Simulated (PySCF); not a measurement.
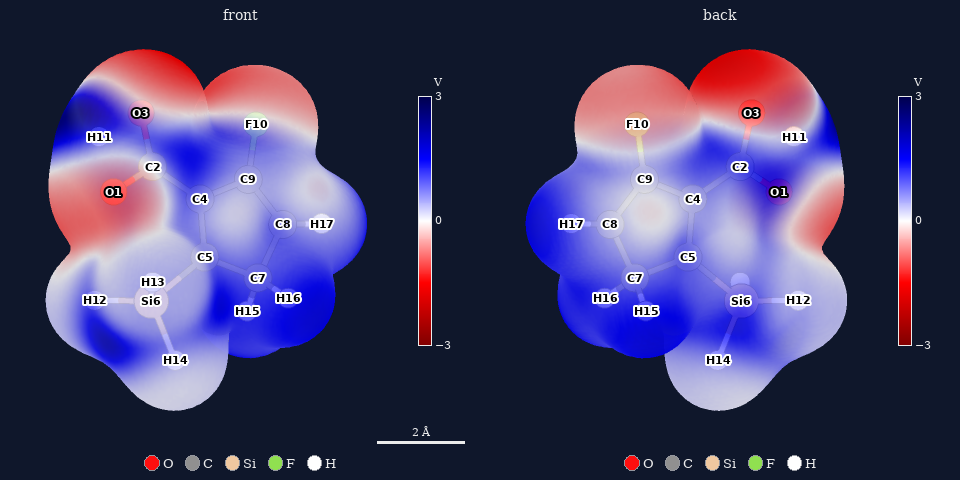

Figure. C6H7FO2Si. The electrostatic potential painted on the density surface at 0.004 e/bohr³, seen from the front and from behind; red is negative and blue positive.

Geometry: GFN2-xTB; at this geometry the atoms fall into two loosely joined parts.

Method: PySCF 2.14.0, PBE0/pcSseg-1, SCF density, gas phase, non-relativistic.

```yaml
atoms:
  - { symbol: O, position_ang: [0.3101, 2.4174, 0.0259] }
  - { symbol: C, position_ang: [1.1768, 1.4799, -0.0745] }
  - { symbol: O, position_ang: [2.3323, 1.9839, -0.1690] }
  - { symbol: C, position_ang: [0.7746, 0.1022, -0.0686] }
  - { symbol: C, position_ang: [-0.5373, -0.2404, 0.0439] }
  - { symbol: Si, position_ang: [-1.9374, 1.0113, 0.2002] }
  - { symbol: C, position_ang: [-0.6297, -1.7273, 0.0189] }
  - { symbol: C, position_ang: [0.7836, -2.1839, -0.1209] }
  - { symbol: C, position_ang: [1.5751, -1.1031, -0.1691] }
  - { symbol: F, position_ang: [2.9031, -1.0987, -0.2907] }
  - { symbol: H, position_ang: [1.4815, 3.0151, -0.0680] }
  - { symbol: H, position_ang: [-2.0267, 1.8094, -1.0154] }
  - { symbol: H, position_ang: [-1.8012, 1.7542, 1.4461] }
  - { symbol: H, position_ang: [-3.1364, 0.1592, 0.2909] }
  - { symbol: H, position_ang: [-1.2571, -2.0642, -0.8093] }
  - { symbol: H, position_ang: [-1.0976, -2.1034, 0.9313] }
  - { symbol: H, position_ang: [1.0864, -3.2116, -0.1718] }
```

### Where is the surface potential most negative and most positive?

The most negative region (about −1.7 V) lies over O3, the most positive (about +2.4 V) over H11. O3 is a likely acceptor of a hydrogen bond.

Run time: the PBE0/pcSseg-1 NMR shielding run behind this (17 atoms in its input) needed 41 s of wall time on one thread of Arm Neoverse V2, with a peak memory of 1 GiB. The host was shared with other jobs, which can slow a run.
